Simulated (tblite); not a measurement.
C$_{4}$H$_{8}$O$_{3}$Si: geometry relaxation

C$_{4}$H$_{8}$O$_{3}$Si, SMILES CC(=O)[SiH]1OCCO1, computed with GFN2-xTB geometry optimisation, gas phase (tblite 0.8.0).

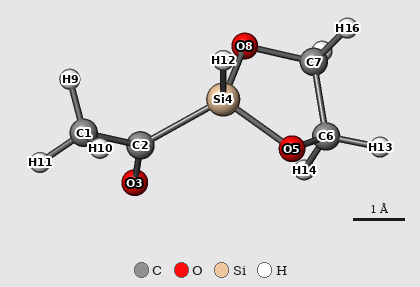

Figure 1. The starting structure (ball-and-stick view, seen at a tilt; atoms are numbered from 1 in the order of the input). Bond lengths as drawn: C–C 1.51 to 1.53 Å, C–H 1.09 to 1.10 Å, C–O 1.23 to 1.45 Å, C–Si 1.89 Å, H–Si 1.48 Å and O–Si 1.68 to 1.69 Å.

Input:
```
{"job": {"xc": "GFN2-xTB", "basis": "xTB", "kind": "relax"}, "charge": 0, "multiplicity": 1}
C      2.997100     0.098900    -0.075000
C      1.623300    -0.482100    -0.312100
O      1.439500    -1.575700    -0.834200
Si     0.124600     0.519300     0.265400
O     -1.075700     0.719000    -0.885800
C     -2.167800    -0.142500    -0.527000
C     -2.179400    -0.194400     1.004200
O     -0.807100    -0.246600     1.454000
H      3.167200     0.246000     0.996400
H      3.079900     1.050400    -0.602800
H      3.745400    -0.588500    -0.457500
H      0.511200     1.846900     0.786600
H     -3.107100     0.254600    -0.914000
H     -1.984900    -1.135100    -0.963100
H     -2.727500    -1.065100     1.376300
H     -2.646300     0.703800     1.443800
```

The first line tells a small driver script what to run in tblite; the rest is the geometry in Å.

Run on 1 CPU thread, shared host.

Command:
```bash
OMP_NUM_THREADS=1 python <driver script> task.json out
```

Output:
```
step      E/eV     max force
  0    -724.53471    1.743
  1    -724.62958    1.544
  2    -724.67300    0.531
  3    -724.68568    0.246
  4    -724.69628    0.210
  5    -724.70076    0.190
  6    -724.70736    0.179
  7    -724.71121    0.129
  8    -724.71467    0.142
  9    -724.71776    0.136
 10    -724.72130    0.142
 11    -724.72456    0.119
 12    -724.72708    0.115
 13    -724.72875    0.100
 14    -724.73004    0.112
 15    -724.73114    0.100
 16    -724.73198    0.071
 17    -724.73261    0.052
 18    -724.73317    0.064
 19    -724.73383    0.072
 20    -724.73472    0.072
 21    -724.73592    0.090
 22    -724.73751    0.109
 23    -724.73943    0.116
 24    -724.74141    0.098
 25    -724.74316    0.098
 26    -724.74459    0.106
 27    -724.74577    0.099
 28    -724.74685    0.076
 29    -724.74786    0.075
 30    -724.74858    0.059
 31    -724.74890    0.031
 32    -724.74890    0.031
 33    -724.74898    0.028
 34    -724.74919    0.058
 35    -724.74925    0.046
 36    -724.74932    0.041
 37    -724.74944    0.022
 38    -724.74948    0.023
 39    -724.74956    0.019
 40    -724.74959    0.017
 41    -724.74963    0.019
 42    -724.74967    0.021
 43    -724.74972    0.020
 44    -724.74979    0.022
 45    -724.74989    0.035
 46    -724.75001    0.034
 47    -724.75015    0.038
 48    -724.75029    0.035
 49    -724.75041    0.025
 50    -724.75050    0.026
 51    -724.75060    0.026
 52    -724.75070    0.030
 53    -724.75082    0.026
 54    -724.75091    0.026
 55    -724.75098    0.021
 56    -724.75104    0.021
 57    -724.75110    0.019
 58    -724.75116    0.019
 59    -724.75121    0.018
 60    -724.75126    0.019
 61    -724.75131    0.023
 62    -724.75137    0.022
 63    -724.75142    0.021
 64    -724.75145    0.012
 65    -724.75148    0.012
 66    -724.75150    0.013
 67    -724.75154    0.018
 68    -724.75157    0.016
 69    -724.75161    0.014
 70    -724.75164    0.013
 71    -724.75167    0.014
 72    -724.75170    0.013
 73    -724.75171    0.008
 74    -724.75172    0.007
 75    -724.75173    0.007
 76    -724.75174    0.009
 77    -724.75174    0.007
 78    -724.75175    0.005
 79    -724.75175    0.005
 80    -724.75176    0.005
 81    -724.75176    0.005
 82    -724.75176    0.004
```

Trajectory as extended XYZ (Å, eV, eV/Å), 12 frames, from step=0 to step=82:
```
16
Properties=species:S:1:pos:R:3:forces:R:3 step=0 energy=-724.53471
C     2.9971    0.0989   -0.0750   -0.1490  -0.2910  -0.1420
C     1.6233   -0.4821   -0.3121    0.0830  -1.2510  -0.3250
O     1.4395   -1.5757   -0.8342    0.4430   1.0760   0.4230
Si    0.1246    0.5193    0.2654   -1.3720   0.6700   0.7440
O    -1.0757    0.7190   -0.8858    0.1150  -0.8410   0.8760
C    -2.1678   -0.1425   -0.5270    0.4820   0.4340   0.1060
C    -2.1794   -0.1944    1.0042    0.5540  -0.1380   0.4470
O    -0.8071   -0.2466    1.4540   -0.4410   0.4990  -1.6110
H     3.1672    0.2460    0.9964   -0.2010   0.0940  -0.2890
H     3.0799    1.0504   -0.6028   -0.0790  -0.0740   0.2190
H     3.7454   -0.5885   -0.4575    0.1250  -0.0360  -0.0370
H     0.5112    1.8469    0.7866   -0.1290  -0.2850  -0.2200
H    -3.1071    0.2546   -0.9140    0.1290   0.1500  -0.0770
H    -1.9849   -1.1351   -0.9631   -0.0330   0.1820   0.1850
H    -2.7275   -1.0651    1.3763    0.2510  -0.0450  -0.0110
H    -2.6463    0.7038    1.4438    0.2200  -0.1460  -0.2880
16
Properties=species:S:1:pos:R:3:forces:R:3 step=7 energy=-724.71121
C     2.9858    0.0773   -0.0838    0.0330   0.0580   0.0540
C     1.6164   -0.5014   -0.2868   -0.0250  -0.0340  -0.0970
O     1.4557   -1.5647   -0.8370   -0.1020  -0.0430   0.0240
Si    0.1032    0.5485    0.2957   -0.0070   0.0260   0.0450
O    -1.0591    0.6761   -0.8592    0.0690  -0.0140  -0.0210
C    -2.1634   -0.1296   -0.5186    0.0620   0.0120  -0.0340
C    -2.1729   -0.2068    1.0064    0.1210  -0.0020   0.0450
O    -0.8210   -0.2491    1.3953    0.0700   0.0320   0.0430
H     3.1356    0.2569    0.9758    0.0190  -0.0190   0.1020
H     3.0546    1.0402   -0.5823   -0.0610   0.0150  -0.0630
H     3.7536   -0.5940   -0.4649   -0.0430   0.0240   0.0200
H     0.4913    1.8737    0.7710   -0.0930  -0.0470  -0.0760
H    -3.0772    0.3030   -0.9272    0.0480   0.0620  -0.0070
H    -1.9999   -1.1268   -0.9340   -0.0870  -0.0370  -0.0680
H    -2.6804   -1.0941    1.3877    0.0150   0.0320  -0.0210
H    -2.6299    0.6998    1.4173   -0.0190  -0.0650   0.0550
16
Properties=species:S:1:pos:R:3:forces:R:3 step=14 energy=-724.73004
C     2.9692    0.0755   -0.0749    0.0580   0.0060   0.0010
C     1.6055   -0.5101   -0.2820    0.0450  -0.0360   0.0090
O     1.4267   -1.5723   -0.8279   -0.0010  -0.0320   0.0110
Si    0.1161    0.5508    0.3002   -0.0460   0.0360   0.0140
O    -1.0205    0.6396   -0.8741    0.0130  -0.0240  -0.0670
C    -2.1445   -0.1249   -0.5204   -0.0080   0.0180  -0.0380
C    -2.1443   -0.2147    1.0075    0.0100  -0.0060   0.0440
O    -0.7970   -0.2411    1.4063   -0.0050   0.0140   0.0100
H     3.1189    0.2546    0.9866   -0.0100   0.0190   0.0100
H     3.0125    1.0340   -0.5857    0.0010   0.0210   0.0130
H     3.7458   -0.5828   -0.4553    0.0170  -0.0230  -0.0110
H     0.4445    1.9000    0.7354    0.0280   0.0220  -0.0120
H    -3.0320    0.3607   -0.9233   -0.0910   0.0370   0.0530
H    -2.0462   -1.1236   -0.9533    0.0070  -0.0200  -0.0410
H    -2.6408   -1.1087    1.3819   -0.0070  -0.0630  -0.0250
H    -2.6215    0.6719    1.4344   -0.0100   0.0300   0.0290
16
Properties=species:S:1:pos:R:3:forces:R:3 step=22 energy=-724.73751
C     2.9776    0.0733   -0.0670   -0.0100   0.0150  -0.0250
C     1.6135   -0.5163   -0.2742    0.0270  -0.0210   0.0740
O     1.4311   -1.5923   -0.7909    0.0400   0.0140   0.0110
Si    0.1214    0.5598    0.2847   -0.0690  -0.0040  -0.0370
O    -1.0123    0.6077   -0.8957   -0.0370   0.0810  -0.0630
C    -2.1572   -0.1148   -0.5236    0.0260   0.0230  -0.0110
C    -2.1346   -0.2244    1.0036    0.0190  -0.0180   0.0810
O    -0.7885   -0.2198    1.4018    0.0170  -0.0110   0.0040
H     3.1195    0.2621    0.9961    0.0120  -0.0380  -0.0670
H     3.0071    1.0328   -0.5784    0.0400   0.0040   0.0040
H     3.7583   -0.5809   -0.4508   -0.0230   0.0240   0.0550
H     0.4454    1.9205    0.6977    0.0080  -0.0380  -0.0280
H    -3.0497    0.4065   -0.8745    0.0390   0.0180  -0.0540
H    -2.0994   -1.1068   -0.9797   -0.0550  -0.0040  -0.0160
H    -2.6082   -1.1393    1.3556   -0.0030  -0.0660   0.0460
H    -2.6317    0.6410    1.4505   -0.0320   0.0220   0.0250
16
Properties=species:S:1:pos:R:3:forces:R:3 step=29 energy=-724.74786
C     2.9907    0.0817   -0.0562   -0.0260  -0.0240   0.0060
C     1.6284   -0.5255   -0.2495    0.0580   0.0280  -0.0310
O     1.4668   -1.6319   -0.7058    0.0180   0.0200   0.0250
Si    0.1161    0.5651    0.2344    0.0340  -0.0500  -0.0080
O    -1.0307    0.5879   -0.9331    0.0000  -0.0320   0.0400
C    -2.1914   -0.0880   -0.5244   -0.0120   0.0190  -0.0090
C    -2.1234   -0.2507    1.0053   -0.0070   0.0100  -0.0030
O    -0.7743   -0.1886    1.3824   -0.0090  -0.0070  -0.0250
H     3.1367    0.2648    1.0072   -0.0170   0.0210  -0.0440
H     3.0250    1.0406   -0.5710    0.0070  -0.0630   0.0400
H     3.7748   -0.5776   -0.4260   -0.0480   0.0380   0.0040
H     0.4549    1.9308    0.6087   -0.0070   0.0200  -0.0140
H    -3.0610    0.4997   -0.8243   -0.0160   0.0020  -0.0160
H    -2.2235   -1.0630   -1.0198    0.0200   0.0170   0.0080
H    -2.5351   -1.2061    1.3363   -0.0020   0.0240  -0.0120
H    -2.6616    0.5697    1.4912    0.0050  -0.0220   0.0380
16
Properties=species:S:1:pos:R:3:forces:R:3 step=37 energy=-724.74944
C     2.9915    0.0822   -0.0530    0.0020   0.0050  -0.0020
C     1.6335   -0.5273   -0.2481    0.0170  -0.0010  -0.0040
O     1.4777   -1.6404   -0.6894    0.0030  -0.0030  -0.0010
Si    0.1187    0.5612    0.2255   -0.0020  -0.0030   0.0040
O    -1.0309    0.5797   -0.9381   -0.0060   0.0020   0.0020
C    -2.1979   -0.0792   -0.5232   -0.0050   0.0010  -0.0110
C    -2.1217   -0.2532    1.0052   -0.0010  -0.0030   0.0060
O    -0.7713   -0.1877    1.3766   -0.0050  -0.0010  -0.0020
H     3.1334    0.2713    1.0090   -0.0010  -0.0010  -0.0110
H     3.0286    1.0391   -0.5675   -0.0040  -0.0050  -0.0010
H     3.7750   -0.5759   -0.4224   -0.0050   0.0090   0.0190
H     0.4523    1.9336    0.5859   -0.0010  -0.0080  -0.0070
H    -3.0629    0.5185   -0.8176   -0.0030   0.0150   0.0000
H    -2.2439   -1.0512   -1.0221    0.0040  -0.0070  -0.0020
H    -2.5250   -1.2149    1.3260   -0.0060  -0.0070   0.0010
H    -2.6646    0.5531    1.5086    0.0140   0.0080   0.0080
16
Properties=species:S:1:pos:R:3:forces:R:3 step=44 energy=-724.74979
C     2.9908    0.0842   -0.0530    0.0140   0.0070   0.0090
C     1.6355   -0.5295   -0.2499    0.0210  -0.0070   0.0000
O     1.4852   -1.6432   -0.6911   -0.0110  -0.0170  -0.0090
Si    0.1184    0.5551    0.2242    0.0020   0.0030   0.0030
O    -1.0329    0.5811   -0.9373   -0.0020  -0.0050   0.0010
C    -2.2004   -0.0768   -0.5223    0.0000   0.0020  -0.0020
C    -2.1231   -0.2534    1.0063    0.0070   0.0020  -0.0040
O    -0.7710   -0.1960    1.3744   -0.0010  -0.0080  -0.0120
H     3.1292    0.2767    1.0083   -0.0080   0.0150   0.0130
H     3.0273    1.0389   -0.5711    0.0000   0.0010  -0.0050
H     3.7790   -0.5730   -0.4135   -0.0080   0.0020  -0.0060
H     0.4514    1.9286    0.5799    0.0050  -0.0020   0.0060
H    -3.0632    0.5241   -0.8176   -0.0050  -0.0080   0.0100
H    -2.2450   -1.0495   -1.0208   -0.0140   0.0090  -0.0020
H    -2.5318   -1.2145    1.3241    0.0020   0.0160   0.0070
H    -2.6570    0.5561    1.5147   -0.0020  -0.0080  -0.0100
16
Properties=species:S:1:pos:R:3:forces:R:3 step=52 energy=-724.75070
C     2.9913    0.0904   -0.0472    0.0050   0.0070  -0.0010
C     1.6455   -0.5410   -0.2541   -0.0010   0.0080  -0.0080
O     1.5087   -1.6542   -0.7004    0.0050  -0.0100  -0.0030
Si    0.1215    0.5353    0.2161   -0.0280   0.0100  -0.0030
O    -1.0379    0.5802   -0.9379   -0.0120  -0.0180  -0.0160
C    -2.2094   -0.0705   -0.5214    0.0040  -0.0030   0.0160
C    -2.1225   -0.2542    1.0059    0.0060   0.0030   0.0060
O    -0.7658   -0.2268    1.3604   -0.0050   0.0010   0.0060
H     3.1110    0.3082    1.0116   -0.0010   0.0000   0.0020
H     3.0221    1.0349   -0.5842    0.0000   0.0060  -0.0070
H     3.7926   -0.5615   -0.3869   -0.0040  -0.0070   0.0070
H     0.4566    1.9085    0.5748    0.0030  -0.0100   0.0140
H    -3.0714    0.5382   -0.8049    0.0250  -0.0070   0.0010
H    -2.2661   -1.0399   -1.0260   -0.0080   0.0160   0.0090
H    -2.5493   -1.2049    1.3306    0.0060   0.0060  -0.0170
H    -2.6345    0.5664    1.5188    0.0040   0.0000  -0.0070
16
Properties=species:S:1:pos:R:3:forces:R:3 step=59 energy=-724.75121
C     2.9904    0.0969   -0.0447   -0.0030  -0.0100  -0.0050
C     1.6507   -0.5446   -0.2605   -0.0140   0.0020   0.0100
O     1.5246   -1.6595   -0.7059    0.0080   0.0050  -0.0050
Si    0.1213    0.5236    0.2082   -0.0030   0.0030   0.0080
O    -1.0392    0.5702   -0.9443    0.0090  -0.0090   0.0000
C    -2.2141   -0.0680   -0.5192   -0.0010   0.0020  -0.0050
C    -2.1205   -0.2531    1.0065   -0.0060   0.0000  -0.0070
O    -0.7623   -0.2412    1.3537   -0.0060   0.0010  -0.0020
H     3.0984    0.3272    1.0127   -0.0080   0.0060  -0.0070
H     3.0213    1.0342   -0.5946    0.0080  -0.0020   0.0040
H     3.7965   -0.5571   -0.3672    0.0170  -0.0010  -0.0050
H     0.4598    1.8919    0.5824   -0.0060   0.0010   0.0010
H    -3.0711    0.5493   -0.7965    0.0030   0.0090  -0.0070
H    -2.2850   -1.0354   -1.0245   -0.0040  -0.0020   0.0020
H    -2.5577   -1.1995    1.3288    0.0050   0.0020   0.0110
H    -2.6208    0.5740    1.5203    0.0000  -0.0070   0.0070
16
Properties=species:S:1:pos:R:3:forces:R:3 step=67 energy=-724.75154
C     2.9916    0.0999   -0.0445   -0.0080  -0.0030  -0.0020
C     1.6553   -0.5473   -0.2643   -0.0160   0.0080   0.0030
O     1.5345   -1.6612   -0.7133    0.0070   0.0070  -0.0020
Si    0.1219    0.5148    0.2066    0.0060  -0.0020   0.0040
O    -1.0356    0.5559   -0.9489    0.0100  -0.0020   0.0100
C    -2.2176   -0.0659   -0.5189    0.0040   0.0010  -0.0020
C    -2.1217   -0.2527    1.0071    0.0020   0.0000  -0.0050
O    -0.7628   -0.2502    1.3509    0.0050   0.0060   0.0010
H     3.0866    0.3428    1.0111    0.0090  -0.0010   0.0020
H     3.0255    1.0321   -0.6026   -0.0020   0.0000  -0.0050
H     3.8037   -0.5531   -0.3541    0.0080  -0.0040   0.0040
H     0.4568    1.8830    0.5885   -0.0070  -0.0080  -0.0090
H    -3.0659    0.5636   -0.7960   -0.0020   0.0020   0.0080
H    -2.3029   -1.0325   -1.0232   -0.0060  -0.0020  -0.0020
H    -2.5623   -1.1966    1.3321   -0.0040   0.0010  -0.0020
H    -2.6146    0.5765    1.5247   -0.0060  -0.0030  -0.0030
16
Properties=species:S:1:pos:R:3:forces:R:3 step=74 energy=-724.75172
C     2.9933    0.1013   -0.0439   -0.0010   0.0000   0.0020
C     1.6581   -0.5478   -0.2649   -0.0020   0.0000   0.0040
O     1.5398   -1.6591   -0.7207    0.0010   0.0020   0.0000
Si    0.1227    0.5091    0.2093    0.0020   0.0000  -0.0040
O    -1.0308    0.5448   -0.9498    0.0000  -0.0030  -0.0010
C    -2.2180   -0.0652   -0.5184   -0.0030   0.0000   0.0010
C    -2.1226   -0.2533    1.0075   -0.0030  -0.0010   0.0030
O    -0.7644   -0.2527    1.3538    0.0010   0.0010  -0.0030
H     3.0857    0.3515    1.0102    0.0040   0.0050   0.0020
H     3.0275    1.0294   -0.6092    0.0000   0.0000   0.0000
H     3.8080   -0.5523   -0.3462   -0.0030  -0.0040  -0.0030
H     0.4515    1.8794    0.5872    0.0040   0.0000  -0.0010
H    -3.0608    0.5735   -0.7913   -0.0010   0.0020  -0.0020
H    -2.3155   -1.0302   -1.0238    0.0010   0.0010  -0.0030
H    -2.5661   -1.1959    1.3317    0.0000  -0.0060   0.0000
H    -2.6158    0.5763    1.5238   -0.0020   0.0020   0.0050
16
Properties=species:S:1:pos:R:3:forces:R:3 step=82 energy=-724.75176
C     2.9938    0.1016   -0.0427    0.0010   0.0010  -0.0020
C     1.6586   -0.5474   -0.2637    0.0020  -0.0020   0.0030
O     1.5415   -1.6579   -0.7220   -0.0010   0.0000   0.0020
Si    0.1226    0.5083    0.2092    0.0010  -0.0020  -0.0020
O    -1.0303    0.5417   -0.9503    0.0000   0.0020  -0.0030
C    -2.2191   -0.0648   -0.5183    0.0000   0.0010   0.0000
C    -2.1234   -0.2537    1.0077   -0.0010  -0.0010   0.0010
O    -0.7652   -0.2520    1.3541    0.0000   0.0000   0.0010
H     3.0884    0.3552    1.0104   -0.0020  -0.0020  -0.0010
H     3.0281    1.0281   -0.6106    0.0010   0.0020  -0.0020
H     3.8072   -0.5535   -0.3453    0.0010   0.0000   0.0020
H     0.4524    1.8786    0.5857    0.0010   0.0030   0.0000
H    -3.0598    0.5766   -0.7912   -0.0010   0.0000   0.0020
H    -2.3192   -1.0292   -1.0243   -0.0020   0.0010   0.0000
H    -2.5658   -1.1973    1.3311    0.0010  -0.0040  -0.0010
H    -2.6174    0.5747    1.5254   -0.0020   0.0000   0.0000
```

Key numbers:

```json
{"quantity": "outcome", "value": "converged"}
{"quantity": "total energy", "value": "−724.7518 eV"}
{"quantity": "wall time", "value": "0.65 s"}
{"quantity": "peak memory", "value": "0.18 GiB"}
```

Hardware used: one thread of Intel Xeon at 2.7 GHz. The machine was shared with other jobs.
